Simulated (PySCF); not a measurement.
# C2H11GeNSi: runs on many settings, part 2 of 2

PySCF 2.14.0. Atoms count from 0. The steps go on from the part before.

### 5 Indirect couplings: HSE06/cc-pVDZ

The job: settings as JSON, then the geometry in Å.

```
{"job": {"kind": "j", "xc": "HSE06", "basis": "cc-pVDZ", "scf": {"aux": "def2-qzvpp-jkfit"}}, "charge": 0, "multiplicity": 1}
C     -2.511116    -0.059476     0.239839
C     -1.017320     0.166992     0.423245
Si     0.048936    -1.078119    -0.530390
N      1.696769    -0.630278    -0.233416
Ge     2.359589     1.033692     0.053362
H     -2.785937     0.028796    -0.808871
H     -3.092800     0.667267     0.805584
H     -2.789949    -1.055287     0.577815
H     -0.764190     1.180011     0.097518
H     -0.773695     0.114594     1.486261
H     -0.104086    -2.448730    -0.025918
H     -0.290789    -1.033025    -1.964436
H      2.371504    -1.307179    -0.550035
H      1.822505     1.548483     1.350633
H      1.973995     1.982230    -1.046306
H      3.848983     0.898972     0.113706
```

Level: HSE06/cc-pVDZ indirect spin-spin coupling, non-relativistic, gas phase.

Log:

```text
final grid: 117464 points
cycle   1  E = -2503.4580475579  dE = -3.268e-01  |g| = 5.509e-01  |ddm| = 6.918e+00
cycle   2  E = -2503.3699280020  dE =  8.812e-02  |g| = 8.081e-01  |ddm| = 2.151e+00
cycle   3  E = -2503.5275513026  dE = -1.576e-01  |g| = 9.859e-02  |ddm| = 1.271e+00
cycle   4  E = -2503.5297081417  dE = -2.157e-03  |g| = 3.489e-02  |ddm| = 2.022e-01
cycle   5  E = -2503.5300239952  dE = -3.159e-04  |g| = 6.104e-03  |ddm| = 6.398e-02
cycle   6  E = -2503.5300327303  dE = -8.735e-06  |g| = 1.699e-03  |ddm| = 1.575e-02
cycle   7  E = -2503.5300334854  dE = -7.552e-07  |g| = 3.442e-04  |ddm| = 4.055e-03
cycle   8  E = -2503.5300335238  dE = -3.834e-08  |g| = 7.247e-05  |ddm| = 8.026e-04
cycle   9  E = -2503.5300335252  dE = -1.441e-09  |g| = 1.142e-05  |ddm| = 2.028e-04
cycle  10  E = -2503.5300335252  dE = -4.275e-11  |g| = 3.002e-06  |ddm| = 3.690e-05
converged SCF energy = -2503.5300335252

Indirect spin-spin couplings (Hz)
  i      j    bonds     total        FC       PSO       DSO        SD
  0 C    1 C    1     46.134    45.921     0.020     0.192         -
  0 C    2 Si   2     -0.371    -0.512     0.097    -0.011     0.055
  0 C    3 N    3     -1.583    -1.618     0.023     0.018    -0.006
  0 C    5 H    1    128.753   127.170     0.902     0.682         -
  0 C    6 H    1    132.179   130.642     0.890     0.647         -
  0 C    7 H    1    129.396   127.804     0.912     0.680         -
  0 C    8 H    2     -3.798    -3.960     0.272    -0.109         -
  0 C    9 H    2     -3.604    -3.743     0.273    -0.134         -
  0 C   10 H    3      0.131     0.141     0.038    -0.048         -
  0 C   11 H    3      0.378     0.343     0.025     0.010         -
  0 C   12 H    4      0.565     0.728     0.176    -0.339         -
  0 C   15 H    5     -0.301    -0.007     0.099    -0.393         -
  1 C    2 Si   1    -66.059   -66.250     1.627    -0.117    -1.320
  1 C    3 N    2     -2.402    -2.463     0.082    -0.020    -0.001
  1 C    5 H    2     -2.129    -2.299     0.285    -0.114         -
  1 C    6 H    2     -2.261    -2.387     0.290    -0.165         -
  1 C    7 H    2     -1.766    -1.931     0.281    -0.116         -
  1 C    8 H    1    127.533   125.357     1.135     1.042         -
  1 C    9 H    1    128.762   126.715     1.052     0.996         -
  1 C   10 H    2      2.434     2.650    -0.049    -0.167         -
  1 C   11 H    2      5.216     5.398    -0.059    -0.123         -
  1 C   12 H    3      4.562     4.792     0.228    -0.457         -
  1 C   13 H    4      0.522     0.228    -0.063     0.357         -
  1 C   14 H    4      0.338     0.302    -0.026     0.061         -
  2 Si   3 N    1     16.431    17.960    -1.902     0.067     0.306
  2 Si   5 H    3     -2.450    -2.436     0.018    -0.059     0.026
  2 Si   6 H    3    -14.991   -14.964    -0.221     0.241    -0.047
  2 Si   7 H    3     -2.498    -2.459     0.006    -0.062     0.018
  2 Si   8 H    2      6.011     5.965     0.191    -0.014    -0.131
  2 Si   9 H    2      6.626     6.515     0.222     0.008    -0.118
  2 Si  10 H    1   -186.318  -186.651     1.000    -0.363    -0.305
  2 Si  11 H    1   -182.252  -182.585     0.990    -0.373    -0.284
  2 Si  12 H    2      2.609     1.985     0.558     0.158    -0.092
  2 Si  13 H    3      0.604     0.427     0.025     0.128     0.023
  2 Si  14 H    3      0.191     0.065     0.021     0.087     0.018
  2 Si  15 H    3     -6.409    -6.753    -0.110     0.497    -0.044
  3 N    6 H    4     -1.049    -1.075    -0.057     0.083     0.000
  3 N    8 H    3     -0.126    -0.040    -0.026    -0.073     0.013
  3 N    9 H    3     -0.002     0.070     0.010    -0.081    -0.000
  3 N   10 H    2     -3.722    -3.751     0.018    -0.005     0.016
  3 N   11 H    2     -1.886    -1.918    -0.010     0.032     0.010
  3 N   12 H    1    -71.482   -67.546    -2.918    -0.652    -0.367
  3 N   13 H    2     -5.213    -5.417    -0.056     0.245     0.015
  3 N   14 H    2     -2.152    -2.393    -0.079     0.291     0.029
  3 N   15 H    2     -1.957    -2.166    -0.046     0.229     0.027
  5 H    6 H    2    -11.493   -11.093     2.184    -2.583         -
  5 H    7 H    2    -11.640   -11.320     2.154    -2.474         -
  5 H    8 H    3      2.337     2.068     0.474    -0.204         -
  5 H    9 H    3     10.648    11.332     1.966    -2.650         -
  5 H   10 H    4     -0.378    -0.085     0.299    -0.591         -
  5 H   11 H    4      0.532    -0.094    -0.549     1.174         -
  5 H   12 H    5     -0.542    -0.011     0.613    -1.144         -
  5 H   14 H    6      0.159    -0.003     0.063     0.099         -
  5 H   15 H    6     -1.055    -0.005     0.363    -1.413         -
  6 H    7 H    2    -11.460   -11.055     2.188    -2.593         -
  6 H    8 H    3      3.250     3.043     0.434    -0.227         -
  6 H    9 H    3      3.143     2.985     0.436    -0.277         -
  6 H   10 H    4     -0.789    -0.413     0.755    -1.131         -
  6 H   11 H    4     -0.750    -0.427     0.780    -1.103         -
  6 H   12 H    5      0.154     0.669     0.802    -1.317         -
  6 H   13 H    6      0.353     0.016     0.147     0.190         -
  6 H   15 H    6     -0.925     0.043     0.378    -1.346         -
  7 H    8 H    3     10.818    11.459     1.948    -2.590         -
  7 H    9 H    3      2.159     1.975     0.511    -0.327         -
  7 H   10 H    4      0.374    -0.095    -0.447     0.916         -
  7 H   11 H    4     -0.201    -0.083     0.217    -0.335         -
  7 H   12 H    5     -0.530    -0.057     0.559    -1.032         -
  7 H   14 H    6     -0.283     0.028     0.441    -0.752         -
  7 H   15 H    6     -0.798     0.141     0.396    -1.335         -
  8 H    9 H    2    -12.038   -12.485     1.834    -1.388         -
  8 H   10 H    3      4.242     5.535     0.891    -2.185         -
  8 H   11 H    3      0.161     0.185     0.137    -0.160         -
  8 H   12 H    4     -1.089    -0.333     1.088    -1.843         -
  8 H   13 H    5      1.689     0.272    -0.733     2.149         -
  8 H   14 H    5      1.203     0.109    -0.777     1.871         -
  8 H   15 H    5     -2.357     0.216     0.251    -2.824         -
  9 H   10 H    3      0.786     0.846     0.101    -0.161         -
  9 H   11 H    3      3.986     5.255     0.925    -2.194         -
  9 H   12 H    4     -0.882    -0.355     0.920    -1.447         -
  9 H   13 H    5      1.671     0.082    -0.748     2.336         -
  9 H   14 H    5     -0.561    -0.001     0.244    -0.804         -
  9 H   15 H    5     -1.759    -0.025     0.268    -2.001         -
 10 H   11 H    2     10.861    12.240     0.371    -1.749         -
 10 H   12 H    3      1.139     0.856     0.111     0.172         -
 10 H   13 H    4     -0.891    -0.245     0.325    -0.971         -
 10 H   14 H    4     -0.990     0.289     0.478    -1.756         -
 10 H   15 H    4     -0.586     0.512     0.438    -1.536         -
 11 H   12 H    3     -0.788    -0.591     0.438    -0.635         -
 11 H   13 H    4     -0.887     0.316     0.413    -1.617         -
 11 H   14 H    4      0.751     0.394    -0.068     0.425         -
 11 H   15 H    4     -1.427    -0.039     0.403    -1.791         -
 12 H   13 H    3      1.166     4.003     1.211    -4.048         -
 12 H   14 H    3     -2.154     0.028     0.923    -3.104         -
 12 H   15 H    3      3.238     2.822    -0.053     0.469         -
 13 H   14 H    2      9.793    13.819     0.550    -4.577         -
 13 H   15 H    2      2.014     6.415     0.600    -5.001         -
 14 H   15 H    2      3.970     8.208     0.603    -4.841         -
```

Wall time 39 s (1 thread of Intel Xeon Platinum 8488C, shared host); peak memory 0.89 GiB.

The basis is not made for couplings: without tight functions at the nuclei these values are rough.

In short: J(Si2,H10) -184.3 Hz, J(C0,H5) 130.1 Hz, J(C1,H8) 128.1 Hz (means over like pairs).

### 6 NMR shieldings: KT2/3-21G in acetone

The job, as its differences from that of step 5:

```diff
@@ -1,2 +1,2 @@
-{"job": {"kind": "j", "xc": "HSE06", "basis": "cc-pVDZ", "scf": {"aux": "def2-qzvpp-jkfit"}}, "charge": 0, "multiplicity": 1}
+{"job": {"kind": "nmr", "xc": "KT2", "basis": "3-21G", "solvent": "acetone", "pop": true}, "charge": 0, "multiplicity": 1}
 C     -2.511116    -0.059476     0.239839
```

Level: GIAO KT2/3-21G NMR shielding, non-relativistic, IEF-PCM acetone.

Log:

```text
coarse grid: 56504 points
cycle   1  E = -2504.9425189795  dE = -1.809e+00  |g| = 6.038e-01  |ddm| = 3.405e+00
cycle   2  E = -2504.7260153847  dE =  2.165e-01  |g| = 1.096e+00  |ddm| = 2.120e+00
cycle   3  E = -2505.0283771849  dE = -3.024e-01  |g| = 1.458e-01  |ddm| = 1.573e+00
cycle   4  E = -2505.0335153940  dE = -5.138e-03  |g| = 4.345e-02  |ddm| = 2.187e-01
cycle   5  E = -2505.0339992206  dE = -4.838e-04  |g| = 6.867e-03  |ddm| = 5.710e-02
cycle   6  E = -2505.0340113446  dE = -1.212e-05  |g| = 2.950e-03  |ddm| = 1.105e-02
cycle   7  E = -2505.0340135961  dE = -2.251e-06  |g| = 3.506e-04  |ddm| = 3.221e-03
final grid: 117464 points
cycle   8  E = -2505.0339280723  dE = -4.957e-08  |g| = 4.700e-04  |ddm| = 1.817e-03
cycle   9  E = -2505.0339279729  dE =  9.943e-08  |g| = 8.124e-04  |ddm| = 1.502e-03
cycle  10  E = -2505.0339281288  dE = -1.559e-07  |g| = 1.093e-04  |ddm| = 9.776e-04
cycle  11  E = -2505.0339281322  dE = -3.421e-09  |g| = 1.531e-05  |ddm| = 1.447e-04
cycle  12  E = -2505.0339281323  dE = -6.639e-11  |g| = 2.451e-06  |ddm| = 2.061e-05
converged SCF energy = -2505.0339281323

GIAO shielding tensors (ppm)
atom      isotropic    diamagn.    paramagn.     s11        s22        s33       span
  0 C      196.955     245.750     -48.795    189.660    190.822    210.382     20.722
  1 C      199.386     250.158     -50.772    191.575    192.672    213.911     22.336
  2 Si     491.069     877.392    -386.323    457.587    472.265    543.354     85.766
  3 N      306.505     317.293     -10.788    273.376    278.220    367.919     94.543
  4 Ge    1948.647    2738.582    -789.935   1866.373   1921.932   2057.637    191.264
  5 H       31.954      29.639       2.315     26.909     30.507     38.445     11.535
  6 H       31.540      30.139       1.401     26.246     29.024     39.349     13.103
  7 H       31.952      29.864       2.088     26.854     30.282     38.718     11.864
  8 H       31.840      32.562      -0.722     25.319     32.764     37.436     12.117
  9 H       31.819      32.649      -0.830     25.922     32.182     37.354     11.432
 10 H       28.007      30.673      -2.666     23.643     26.203     34.175     10.532
 11 H       27.916      30.433      -2.517     23.456     26.499     33.794     10.338
 12 H       35.309      30.877       4.432     22.780     31.601     51.547     28.767
 13 H       28.253      30.648      -2.395     21.089     24.930     38.741     17.652
 14 H       28.196      30.073      -1.877     21.222     24.153     39.212     17.990
 15 H       28.330      29.531      -1.201     21.555     23.582     39.853     18.298
```

Run time: 9.3 s. Hardware: 1 thread of Intel Xeon Platinum 8488C, shared host.

No reference compound was run at this level, so shieldings alone are listed. Atoms listed in one row are averaged.

| atoms | environment | σ (ppm) |
| --- | --- | --- |
| C0 | methyl carbon | 197.0 |
| C1 | sp3 CH2 bonded to Si | 199.4 |
| H10, H11 | hydrogen on a silicon bonded to C, N | 27.96 |
| H13, H14, H15 | hydrogen on a germanium bonded to N | 28.26 |
| H5, H6, H7 | hydrogen on a methyl carbon | 31.82 |
| H8, H9 | hydrogen on an sp3 CH2 bonded to Si | 31.83 |
| H12 | hydrogen on a nitrogen bonded to Ge, Si | 35.31 |
| Si2 | silicon bonded to C, N, 2 H | 491.1 |
| N3 | nitrogen bonded to Ge, Si, H | 306.5 |
| Ge4 | germanium bonded to N, 3 H | 1949 |

The run also stored atomic charges by several schemes (e):

| atoms | Mulliken | IAO | Hirshfeld | ESP fit |
| --- | --- | --- | --- | --- |
| C0 | -0.65 | -0.43 | -0.07 | -0.48 |
| C1 | -0.82 | -0.52 | -0.12 | -0.14 |
| Si2 | 0.90 | 0.73 | 0.32 | 0.63 |
| N3 | -0.99 | -0.83 | -0.33 | -0.92 |
| Ge4 | 0.56 | 0.57 | 0.35 | 0.52 |

ESP fit charges:

C0 -0.48; C1 -0.14; Si2 0.63; N3 -0.92; Ge4 0.52; H5 0.13; H6 0.14; H7 0.13; H8 0.09; H9 0.08; H10 -0.15; H11 -0.15; H12 0.43; H13 -0.12; H14 -0.11; H15 -0.08

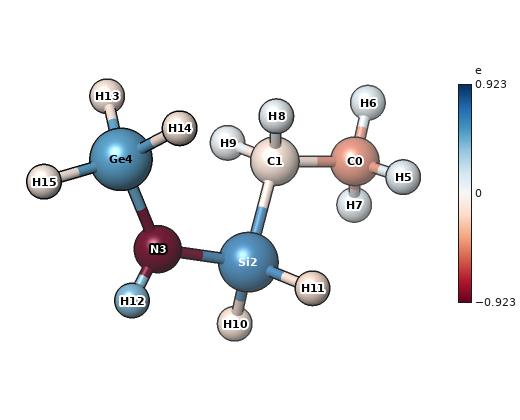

ESP fit charges, as colours on the atoms.

Mayer bond orders: C0–C1 0.93, C1–Si2 0.81, Si2–N3 0.88, N3–Ge4 0.90.

### 7 Comparing the runs: spin-spin couplings

Couplings (Hz), each a mean over the pairs like the one named, with basis size and wall time:

| run | Si2–H10 | C0–H5 | C1–H8 | N3–H12 | C1–Si2 | C0–C1 | Si2–N3 | functions | time |
| --- | --- | --- | --- | --- | --- | --- | --- | --- | --- |
| wB97X-D/aug-pcSseg-1 | -174.8 | 134.5 | 128.9 | -72.6 | -61.4 | 45.5 | 19.9 | 260 | 100 s |
| HCTH407/6-31G | -206.1 | 134.7 | 131.9 | -67.2 | -72.7 | 38.4 | 16.6 | 89 | 15 s |
| HSE06/cc-pVDZ | -184.3 | 130.1 | 128.1 | -71.5 | -66.1 | 46.1 | 16.4 | 142 | 39 s |

### 8 Summary of results

This closing draws on all 2 parts.

| quantity | value |
| --- | --- |
| largest coupling of the table (wB97X-D/aug-pcSseg-1) | ¹J(Si,H) Si2–H10, -174.8 Hz (mean over like pairs) |
| lowest singlet (X3LYP/def2-SVP) | 6.06 eV (205 nm), f = 0.005 |
| brightest single state of those computed | state 6, 7.91 eV, f = 0.095 |
| lowest triplet | 5.63 eV |
| shieldings of C, H, Si (KT2/3-21G, acetone, a mean where the table joins atoms) | C0 197.0, C1 199.4, H10 28.0, H13 28.3, H5 31.8, H8 31.8, H12 35.3, Si2 491.1 ppm and more |
| range of J(Si2,H10), mean over like pairs | -206.1 to -174.8 Hz |

Single values in the summary come from the first sound run of each kind (wB97X-D/aug-pcSseg-1; X3LYP/def2-SVP; KT2/3-21G), which need not be the best level. Of the pairs tabulated at wB97X-D/aug-pcSseg-1, Si2–H10 (mean over like pairs) couples most strongly (-174.8 Hz; Fermi contact -175.0 Hz). Couplings across rotatable bonds belong to this one conformer; where others are populated, the observed values are averages, and the simulated multiplets take (2 J gauche + J anti)/3 across rotating chain bonds. The first singlet state (HOMO→LUMO 0.99) lies at 6.06 eV and is weak; of the 6 states computed, the strongest absorption comes from state 6 at 7.91 eV (the last computed, so partners may be missing). The lowest triplet lies 0.43 eV below the lowest singlet (triplets in Tamm-Dancoff, singlets in full TDDFT). At X3LYP/def2-SVP, states above −ε(HOMO) (6.71 eV) lie where TDDFT describes them poorly and they hang on the basis; the brightest is among them. The basis of X3LYP/def2-SVP has no diffuse functions, so Rydberg states are missing and the high states are unreliable. At KT2/3-21G: The widest tensor belongs to Ge4: span 191 ppm, with a paramagnetic part of -790 ppm. The coupling Si2–H10, as a mean over pairs of its kind, runs from -206.1 Hz (HCTH407/6-31G) to -174.8 Hz (wB97X-D/aug-pcSseg-1). Spin-orbit coupling is left out, which matters for shieldings and couplings at and beside the heavy atoms. Couplings from bases without tight functions are rough.
